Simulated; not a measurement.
System: CH$_{3}$FInO (charge +1).

Input

```
crystal:
  periodic: [false, false, false]
  atoms:
    - {symbol: C, position_ang: [-0.444294, -1.674984, -0.767301]}
    - {symbol: F, position_ang: [-1.531488, -2.437034, -0.393886]}
    - {symbol: In, position_ang: [-2.772203, -0.807600, 1.371229]}
    - {symbol: O, position_ang: [-0.608523, -0.494955, -0.017214]}
    - {symbol: H, position_ang: [-0.504898, -1.489997, -1.852009]}
    - {symbol: H, position_ang: [0.473476, -2.218924, -0.491057]}
    - {symbol: H, position_ang: [0.100368, 0.148186, -0.182006]}
basis:
  gaussian:
    orbitals: def2-TZVPD
total_charge: 1
hamiltonian:
  xc: pbe0
output: {forces: true, orbitals: {seedname: orbitals}}
```

Run with:

```sh
dft run input.yaml --threads 2 --pin off --max-ram 4350MiB --events-out events.jsonl --progress --plain --runs-dir runs
```

Geometry: B3LYP-D3(BJ)/def2-SVP; core potentials replace the inner electrons of In.

The calculation used an electronic-structure code, isolated molecule in a Gaussian basis; Kohn-Sham density functional theory, functional PBE0.

What can the converged electron density and electron localisation function tell about the bonding?

In3···F2 (2.70 Å): the density falls to about 0.13 e/Å³ on the way; the ELF dips to about 0.05 between them.
C–F (1.38 Å): the density is about 2.1 e/Å³ at the midpoint, with its minimum of 1.7 e/Å³ about 0.5 Å from C; the ELF peaks at about 0.85 between the atoms (a polar covalent bond).
C–O (1.41 Å): the density is about 2.1 e/Å³ at the midpoint, with its minimum of 1.8 e/Å³ about 0.5 Å from C; the ELF peaks at about 0.90 between the atoms; a polar covalent bond.
In–O (2.59 Å): ρ is about 0.2 e/Å³ halfway; the ELF is about 0.10 at the midpoint.

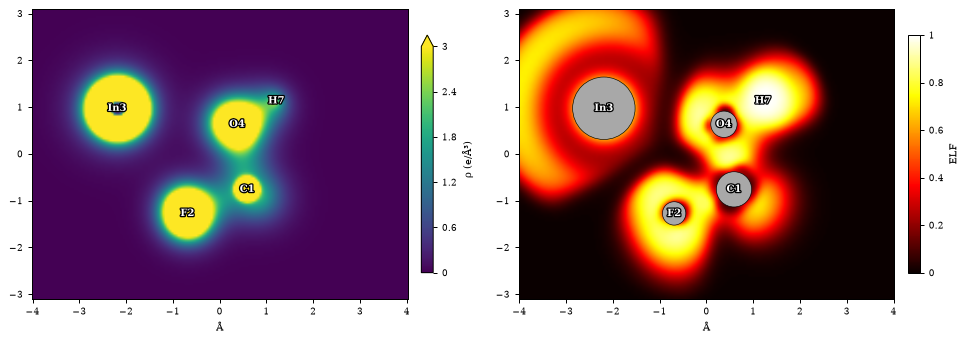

Computed electron density and electron localisation function on the plane of atoms C1, O4 and H7, in this order. Grey discs cover the atomic cores in the ELF map. 

The run behind this (7 atoms in its input) took 4.2 s of wall time on 2 threads of Intel Xeon 6975P-C (Granite Rapids). The host was shared with other jobs. The program was a development build.
